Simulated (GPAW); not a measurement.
# What passes: C₂ in line between two Ag chains

The transmission of C₂ in line between two Ag chains, at zero bias (PBE in GPAW, DZP basis). The grey steps count the channels that the perfect lead has open at each energy, the most that could pass. Both spins are treated alike.

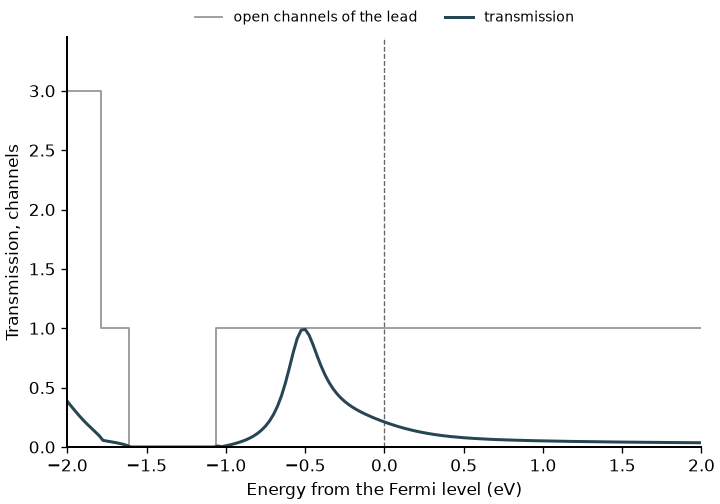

At the Fermi level the lead offers one channel for each spin, of which 0.211 gets through. That makes a conductance of 0.211 G₀ (G₀ = 2e²/h). The leads are straight, evenly spaced chains, which a free chain of such atoms needn't be.

Values given without a source come from calculations.

Run time: 2.1 min on 1 thread of Arm Neoverse V1, shared host (GPAW, transmission, PBE, LCAO, Ag7C, 16 atoms, k-mesh 1×1×2, basis dzp, transverse mesh 1×1).
